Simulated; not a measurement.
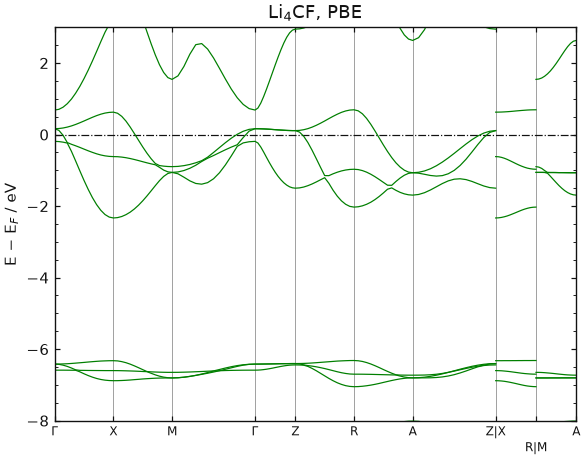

Band structure. Energies are counted from the Fermi level.

Q: Which Bravais lattice do the labels of the path belong to?

A: A primitive tetragonal lattice: the path Γ–X–M–Γ–Z–R–A–Z|X–R|M–A runs through the special points of its Brillouin zone.

System: Li4CF, space group P4/mmm (No. 123), 6 atoms in the cell.

```xyz
6
Lattice="3.5289 0.0000 0.0000 0.0000 3.5289 0.0000 0.0000 0.0000 5.1368" Properties=species:S:1:pos:R:3 pbc="T T T"
Li    1.7644    0.0000    1.2233
Li    0.0000    1.7644    3.9135
Li    1.7644    0.0000    3.9135
Li    0.0000    1.7644    1.2233
C     0.0000    0.0000    0.0000
F     1.7644    1.7644    2.5684
```

Computed with an electronic-structure code: DFT PBE, scalar-relativistic, plane waves, PAW, no spin polarisation, 10×10×8 k mesh, 420 eV cutoff, Gaussian smearing of 0.1 eV.

Q: Is there a gap at the Fermi level?

A: A metal: 2 bands cross the Fermi level along this path.

Q: Which levels at X lie nearest to the Fermi level?

A: At X the nearest levels lie 0.62 eV below and 0.63 eV above the Fermi level.

The structure is an invented one, so it need not be a known or stable phase. The electron count is odd and the run has no spin polarisation, so a magnetic state may lie lower.

Timing: the PBE single point behind this (6 atoms in its input) took 52 s (wall time) on one thread of Intel Xeon Platinum 8375C (Ice Lake), with a peak memory of 0.49 GiB. The command was `dft run input.yaml --threads 1 --pin off --max-ram 2048MiB --backend cpu --events-out ev --progress --plain --runs-dir out`. The host was shared with other jobs. The program was a development build.
